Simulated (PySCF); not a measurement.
**C₄H₄O (SMILES CC#CC=O): density, localisation and related maps**

The calculation's input:

```
{"job": {"kind": "sp", "xc": "wB97X", "basis": "ma-def2-TZVP", "d3": "d3bj", "grid": 2}, "charge": 0, "multiplicity": 1}
C     -1.809784     0.173840    -0.048855
C     -0.368083     0.049966     0.024596
C      0.843438    -0.039066     0.083395
C      2.273635    -0.207031     0.159396
O      3.074448     0.696828     0.133963
H     -2.130953     1.212357     0.121176
H     -2.296400    -0.469509     0.700181
H     -2.169935    -0.137977    -1.041760
H      2.609784    -1.268275     0.247952
```

Command:

```sh
OMP_NUM_THREADS=1 python redox_run.py task.json out
```

Geometry: PBE0-D3(BJ)/ma-def2-SVP.

These are results of DFT single point, gas phase, functional wB97X in PySCF 2.14.0, density-fitted response routines, not measurements.

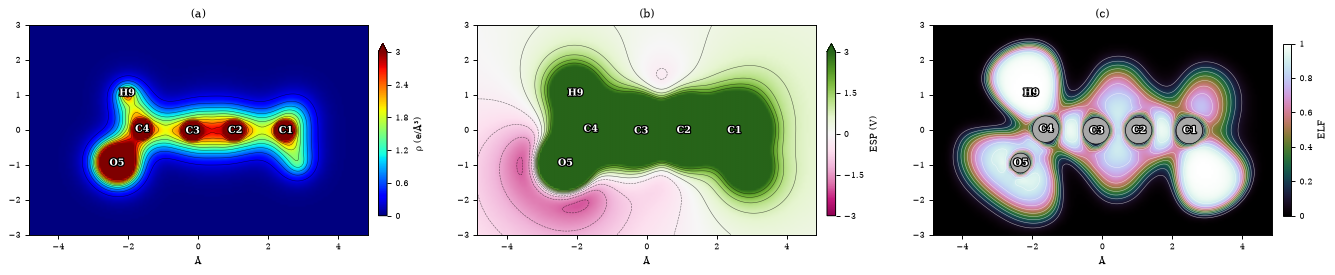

Figure 1. (a) total electron density; (b) electrostatic potential; (c) ELF on the plane of atoms C3, C4 and H9. Grey discs cover the atomic cores in the ELF map.

### Read the bonding off the picture.

The plane passes through C, O and H nuclei. C–O (1.21 Å): ρ is about 3.4 e/Å³ halfway; the ELF peaks at about 0.85 between the atoms (a multiple bond). C–C (1.22 Å): the density is about 2.7 e/Å³ at the midpoint; the ELF peaks at about 0.85 between the atoms: a multiple bond. C–H (1.12 Å): ρ is about 2 e/Å³ halfway; the ELF climbs to about 1 towards the hydrogen, as it does in any bond to H: an ordinary covalent bond to hydrogen. The ELF also peaks beside O5, away from the bonds: lone-pair regions. In this plane, outside the dense part of the molecule, the potential is most negative (−2.0 V) near O5.

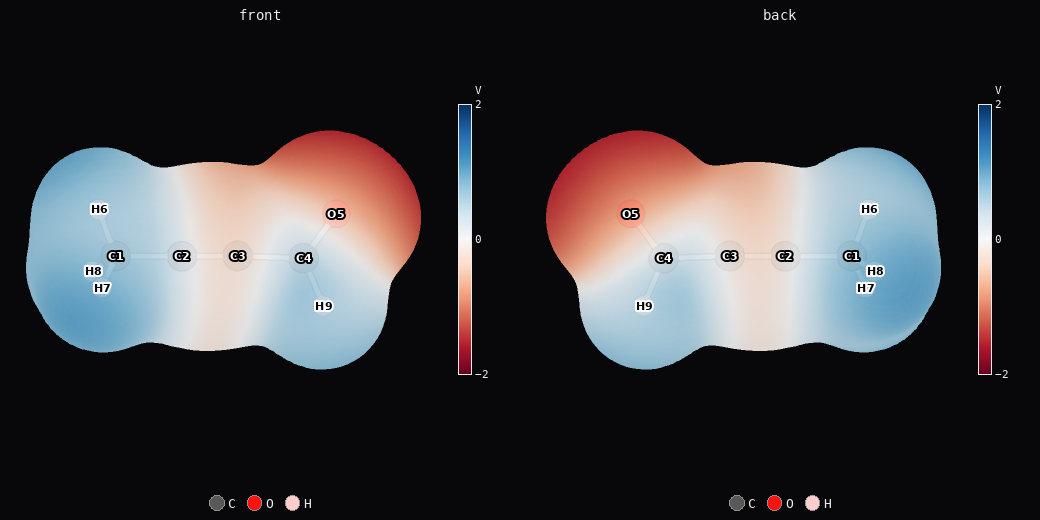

Figure 2. The electrostatic potential painted on the density surface at 0.001 e/bohr³, seen from the front and from behind; the colour scale runs from red (negative) to blue (positive).

### Describe the electrostatic potential map.

The most negative region (about −1.5 V) lies over O5, the most positive (about +1.0 V) over H7 and H8. O5 is a likely acceptor of a hydrogen bond.

Time and hardware: the PySCF run behind this (9 atoms in its input) took 7.5 s on one thread of Arm Neoverse V2, with a peak memory of 0.64 GiB. The host was shared, so the time is rough.
